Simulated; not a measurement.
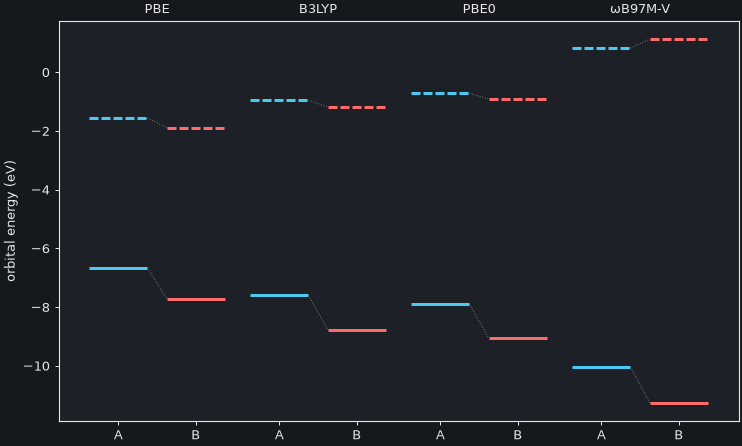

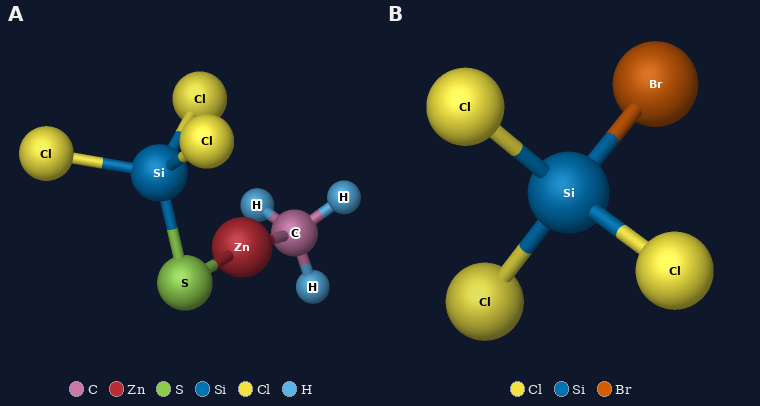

One change: A, CH₃Cl₃SSiZn (SMILES [CH3][Zn][S][Si](Cl)(Cl)Cl), becomes B, SiBrCl₃ (SMILES Cl[Si](Cl)(Cl)Br). CH₃SZn (bound through S) on Si is replaced by Br. HOMO (solid) and LUMO (dashed) computed in def2-TZVPP at PBE0-D4/def2-TZVP geometries, both minima by their frequencies, gas phase. Empty levels above zero depend strongly on the basis.

Question: What does the change do to HOMO and LUMO?

Answer: PBE: the HOMO falls by 1.05 eV, the LUMO falls by 0.33 eV, and the separation goes from 5.11 to 5.83 eV. B3LYP: the HOMO falls by 1.16 eV, the LUMO falls by 0.22 eV, and the separation goes from 6.64 to 7.59 eV. PBE0: the HOMO falls by 1.17 eV, the LUMO falls by 0.20 eV, and the separation goes from 7.18 to 8.14 eV. ωB97M-V: the HOMO falls by 1.22 eV, the LUMO rises by 0.31 eV, and the separation goes from 10.86 to 12.39 eV.

Question: Do the functionals agree on the effect?

Answer: Not on every direction; the HOMO shift lies between −1.22 and −1.05 eV and the LUMO shift between −0.33 and 0.31 eV, while the separations themselves differ by up to 6.6 eV between functionals.

Note: one conformer of each flexible molecule.
